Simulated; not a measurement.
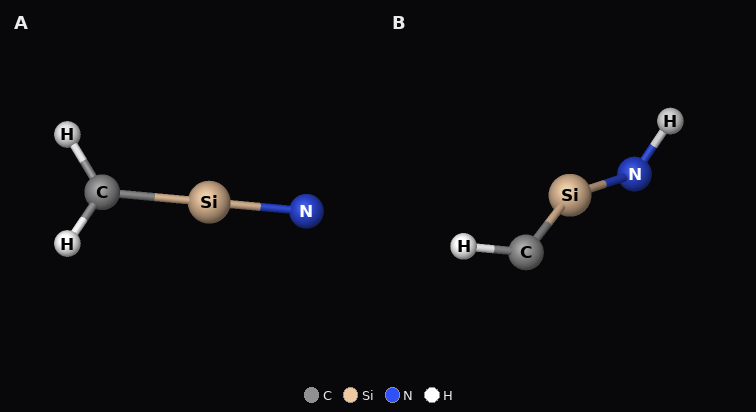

2 stationary structures of one formula. Charge −1, singlet. Geometries: PBE0-D4/def2-TZVPD. Electronic energies: PBE-D4/def2-TZVPPD, without zero-point energy. No frequency run is at hand to confirm each as a minimum.

> Which structure is the most stable?

A is lowest; B lies 0.210 eV above it.

Two timed runs behind this (PBE-D4/def2-TZVPPD; inputs of 5 atoms) took 1.4 s of wall time each, on 2 threads of Arm Neoverse V1. The hosts were shared, and the program was a development build.
